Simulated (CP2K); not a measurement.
# A workflow on C3H6FSi+ (SMILES C=C(F)[SiH+]C)

Aim: a structure relaxation (AM1), then the harmonic vibrations of C3H6FSi+. 

The results are computed with CP2K 2026.2.

2 further runs of the same task are left out: 1 that didn't finish, 1 set aside as unsound or not needed.

## Step 1: The structure to begin with

C3H6FSi+: 11 atoms, total charge +1, spin state singlet. SMILES: `C=C(F)[SiH+]C`. The shape is that of a GFN2-xTB optimisation. This is one conformer, not always the lowest. The run starts from this shape.

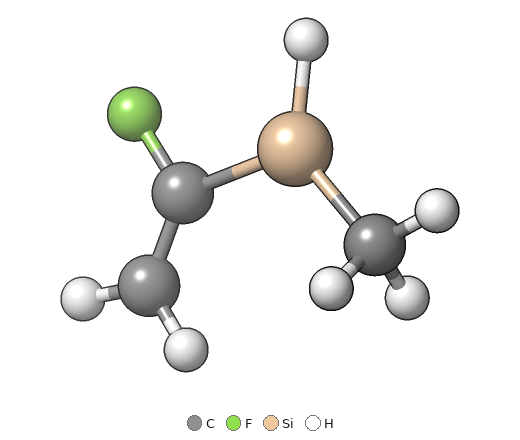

Viewed from a chosen angle; carbon grey, fluorine green, silicon light orange, hydrogen white.

## Step 2: A geometry optimisation at AM1 (run 1)

File job.inp:

```
&force_eval
    method QS
    &dft
        charge 1
        # Quickstep
        &qs
            method AM1
            eps_default 1.0E-10
            &se
                &coulomb
                    cutoff [angstrom] 50
                    rc_range [angstrom] 0
                &end coulomb
                &exchange
                    cutoff [angstrom] 50
                    rc_range [angstrom] 0
                &end exchange
            &end se
        &end qs
        &poisson
            periodic NONE
            poisson_solver ANALYTIC
        &end poisson
        # SCF settings
        &scf
            scf_guess ATOMIC
            eps_scf 1.0E-07
            max_scf 100
            added_mos 2
            &diagonalization
                algorithm STANDARD
            &end diagonalization
            &mixing
                method DIRECT_P_MIXING
                alpha 0.4
            &end mixing
        &end scf
        &print
            &moments
                periodic F
                reference COM
                max_moment 1
            &end moments
            &mulliken OFF
            &end mulliken
            &hirshfeld OFF
            &end hirshfeld
        &end print
    &end dft
    &subsys
        # box in angstrom
        &cell
            abc 17.7 21.8 19.7
            periodic NONE
        &end cell
        &coord
            C      0.129860     1.919590     0.439590
            C      0.189320     1.192850    -0.671990
            F      0.383000     1.795280    -1.862970
            Si     0.041010    -0.673780    -0.894540
            C     -0.235310    -1.734280     0.622230
            H     -0.023150     1.464710     1.401530
            H      0.233960     2.992660     0.403230
            H      0.165610    -1.074820    -2.288670
            H     -0.298040    -2.795930     0.373350
            H      0.577480    -1.619110     1.344390
            H     -1.163750    -1.467160     1.133850
        &end coord
        &topology
            &center_coordinates
            &end center_coordinates
        &end topology
    &end subsys
&end force_eval

# ionic moves
&motion
    &geo_opt
        optimizer BFGS
        max_iter 100
        max_force 1.0E-04
        rms_force 6.7E-05
    &end geo_opt
    # extra output
    &print
        &trajectory
            &each
                geo_opt 1
            &end each
        &end trajectory
        &forces ON
            &each
                geo_opt 1
            &end each
        &end forces
        &restart OFF
        &end restart
        &restart_history OFF
        &end restart_history
    &end print
&end motion

&global
    project job
    run_type GEO_OPT
    print_level LOW
&end global
```

On the command line:

```console
$ OMP_NUM_THREADS=1 cp2k.psmp -i job.inp -o job.out
```

The program printed:

```text
CP2K| version string:                                       CP2K version 2026.2
[...]
 GLOBAL| Method name                                                        CP2K
[...]
 GLOBAL| Run type                                                        GEO_OPT
[...]
                             - Atoms:                                         11
[...]
                             - Spherical basis functions:                     26
[...]
 Number of electrons:                                                         28
[...]
     1 P_Mix/Diag. 0.40E+00    0.0     0.90254099       -30.5501772552 -3.06E+01
[...]
  *** SCF run converged in    23 steps ***
[...]
 ENERGY| Total FORCE_EVAL ( QS ) energy [hartree]            -37.734757519247999
[...]
 OPT| Step number                                                              0
[...]
 OPT| Total energy [hartree]                                      -37.7347575192
[...]
 OPT| Step number                                                             16
[...]
 OPT| Total energy [hartree]                                      -37.7558961990
[...]
 OPT| Step number                                                             17
[...]
 OPT| Total energy [hartree]                                      -37.7558964489
[...]
 ***                    GEOMETRY OPTIMIZATION COMPLETED                      ***
[...]
     9 DIIS/Diag.  0.19E-06    0.0     0.00000009       -37.7558964489 -1.14E-13
  *** SCF run converged in     9 steps ***
  Core-core repulsion energy [eV]:                           1977.50389764676129
  Core Hamiltonian energy [eV]:                             -1623.96682649307559
  Two-electron integral energy [eV]:                        -2761.85452454795177
  Electronic energy [eV]:                                   -3004.89408876705193
  Total energy [eV]:                                        -1027.39019112029018
  Atomic reference energy [eV]:                              1033.42526358974010
  Heat of formation [kcal/mol]:                               139.17208837730246
[...]
 SE_DIPOLE| Moment [Debye]          0.67261337       3.57087749      -2.89914379
 SE_DIPOLE| Derivative [a.u.]       0.00000000       0.00000000       0.00000000
 ENERGY| Total FORCE_EVAL ( QS ) energy [hartree]            -37.755896448932397
[...]
```

Wall time 2.5 s (1 thread of Intel Xeon Platinum 8259CL at 2.50GHz (Skylake/Cascade Lake), shared host); peak memory 0.19 GiB.

The path in brief:

| step | energy from the first frame kept (eV) | largest force (eV/Å) |
| --- | --- | --- |
| 1 | 0.0000 | 1.9837 |
| 2 | -0.1650 | 1.2064 |
| 3 | -0.2017 | 0.2336 |
| 4 | -0.2105 | 0.0956 |
| 5 | -0.2141 | 0.0850 |
| 6 | -0.2158 | 0.0982 |
| 7 | -0.2177 | 0.0775 |
| 8 | -0.2188 | 0.0507 |
| 9 | -0.2196 | 0.0522 |
| 10 | -0.2209 | 0.0635 |
| 11 | -0.2222 | 0.0813 |
| 12 | -0.2236 | 0.0790 |
| 13 | -0.2244 | 0.0413 |
| 14 | -0.2246 | 0.0170 |
| 15 | -0.2247 | 0.0077 |
| 16 | -0.2247 | 0.0066 |
| 17 | -0.2247 | 0.0041 |
| 18 | -0.2247 | 0.0041 |

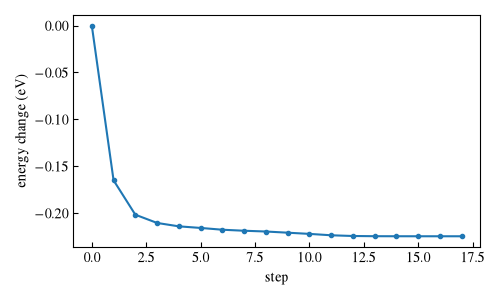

Energy along the run.

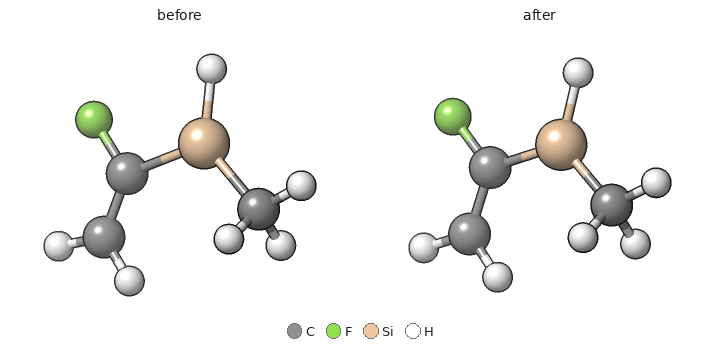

Before and after, at one scale.

After the run. Bond lengths: C1–C2 1.362 Å, C2–F3 1.367 Å, C2–Si4 1.720 Å, Si4–C5 1.723 Å, C1–H6 1.102 Å, C1–H7 1.105 Å, Si4–H8 1.441 Å, C5–H9 1.125 Å, C5–H10 1.129 Å, C5–H11 1.129 Å. Some angles: C1–C2–F3 118.6°, C1–C2–Si4 122.9°, F3–C2–Si4 118.4°, C2–Si4–C5 121.9°, C2–C1–H6 122.0°, C2–C1–H7 122.1°, C2–Si4–H8 118.0°, C5–Si4–H8 120.1°, Si4–C5–H9 114.2°, Si4–C5–H10 114.0°.

## Step 3: Vibrational wavenumbers at AM1 (run 2)

File gas.inp:

```
&FORCE_EVAL
  METHOD QUICKSTEP
  &DFT
    CHARGE 1
    &QS
      METHOD AM1
      EPS_DEFAULT 1.0E-10
      &SE
        &COULOMB
          CUTOFF [angstrom] 50
          RC_RANGE [angstrom] 0
        &END COULOMB
        &EXCHANGE
          CUTOFF [angstrom] 50
          RC_RANGE [angstrom] 0
        &END EXCHANGE
      &END SE
    &END QS
    ! no periodic images
    &POISSON
      PERIODIC NONE
      POISSON_SOLVER ANALYTIC
    &END POISSON
    ! self-consistent field
    &SCF
      SCF_GUESS ATOMIC
      EPS_SCF 1.0E-08
      MAX_SCF 100
      ADDED_MOS 2
      &DIAGONALIZATION
        ALGORITHM STANDARD
      &END DIAGONALIZATION
      &MIXING
        METHOD DIRECT_P_MIXING
        ALPHA 0.4
      &END MIXING
    &END SCF
    ! extra output
    &PRINT
      &MOMENTS
        PERIODIC F
        REFERENCE COM
        MAX_MOMENT 1
      &END MOMENTS
      &MULLIKEN OFF
      &END MULLIKEN
      &HIRSHFELD OFF
      &END HIRSHFELD
    &END PRINT
  &END DFT
  ! structure
  &SUBSYS
    &CELL
      ABC 17.8 21.6 19.6
      PERIODIC NONE
    &END CELL
    &COORD
      C      9.260721    12.590434    10.732470
      C      9.333410    11.913673     9.552225
      F      9.532615    12.623500     8.400841
      Si     9.185487    10.203669     9.445004
      C      8.931995     9.222430    10.838065
      H      9.101829    12.074449    11.692716
      H      9.357500    13.690133    10.785055
      H      9.279120     9.597483     8.141068
      H      8.862950     8.120420    10.620142
      H      9.742677     9.315045    11.617878
      H      7.986173     9.466750    11.403792
    &END COORD
    &TOPOLOGY
      &CENTER_COORDINATES
      &END CENTER_COORDINATES
    &END TOPOLOGY
  &END SUBSYS
&END FORCE_EVAL

! normal modes by finite differences
&VIBRATIONAL_ANALYSIS
  DX 0.005
  INTENSITIES T
  NPROC_REP 1
  &PRINT
    &PROGRAM_RUN_INFO ON
    &END PROGRAM_RUN_INFO
  &END PRINT
&END VIBRATIONAL_ANALYSIS

&GLOBAL
  PROJECT gas
  RUN_TYPE VIBRATIONAL_ANALYSIS
  PRINT_LEVEL LOW
&END GLOBAL
```

On the command line:

```console
$ OMP_NUM_THREADS=1 cp2k.psmp -i gas.inp -o gas.out
```

The program printed:

```text
CP2K| version string:                                       CP2K version 2026.2
[...]
 GLOBAL| Method name                                                        CP2K
[...]
 GLOBAL| Run type                                           VIBRATIONAL_ANALYSIS
[...]
                             - Atoms:                                         11
[...]
                             - Spherical basis functions:                     26
[...]
  Dipole moment [Debye]
    X=    0.00156798 Y=    0.00434136 Z=   -0.01384531     Total=     0.01459447
 VIB|
[...]
 VIB|Frequency (cm^-1) -7.5991340105E+01    9.0910054028E+01    1.4382255618E+02
 VIB|IR int (KM/Mole)   1.6318297599E+00    1.0909628523E+01    7.1024617823E+00
[...]
 VIB|Frequency (cm^-1)  2.2303453599E+03    2.9506830144E+03    2.9772404568E+03
 VIB|IR int (KM/Mole)   1.2716185685E+01    1.1777373739E+02    9.3555415112E+01
[...]
 VIB|Frequency (cm^-1)  3.0994503329E+03    3.1266145176E+03    3.1648509911E+03
 VIB|IR int (KM/Mole)   1.3161632299E+02    1.0704547763E+02    7.7393879049E+01
[...]
```

It took 4.5 s on 1 thread of Intel Xeon Platinum 8259CL at 2.50GHz (Skylake/Cascade Lake), shared host; peak memory 0.19 GiB.

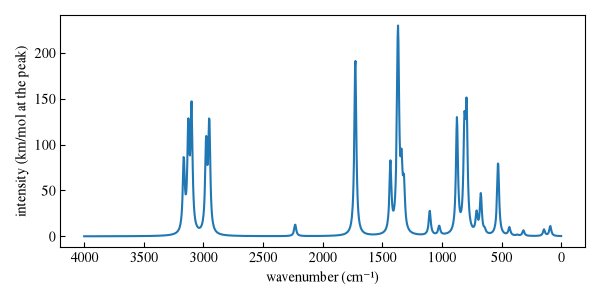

Harmonic infrared spectrum, unscaled, lines broadened by 10 cm⁻¹.

## Step 4: Results

```
                               quantity                 value
    run 1, AM1: total energy at the end          -37.75590 Eh
          run 1, AM1: heat of formation        139.2 kcal/mol
 run 2, AM1: lowest harmonic wavenumber  76i cm⁻¹ (imaginary)
run 2, AM1: highest harmonic wavenumber             3165 cm⁻¹
```

**Reading.** The optimisation (run 1, AM1) took 17 steps. 1 mode is imaginary (lowest 76i cm⁻¹): a first-order saddle point.
